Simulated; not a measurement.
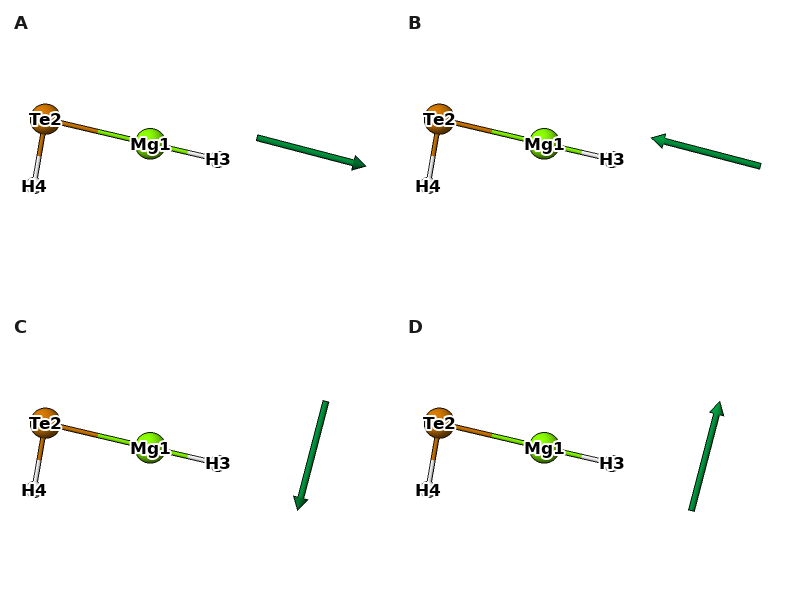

The same molecule four times, each with an arrow. The computed structure is the end point of a PBE0-D4/def2-TZVP optimisation. No frequency run is at hand to confirm it as a minimum. Properties computed with RKS PBE0-D4/def2-TZVP, core potentials on Te.

**Which arrow points along the dipole moment, from the negative to the positive end?**

A. The dipole moment is 0.74 D; it points from the side of Te2, H4 to the side of H3 (the outermost atoms at the two ends).

Run time: the PBE0-D4/def2-TZVP run behind this (4 atoms in its input) took 7 s (wall time) on 2 threads of Arm Neoverse V1. The host was shared with other jobs. The program was a development build.
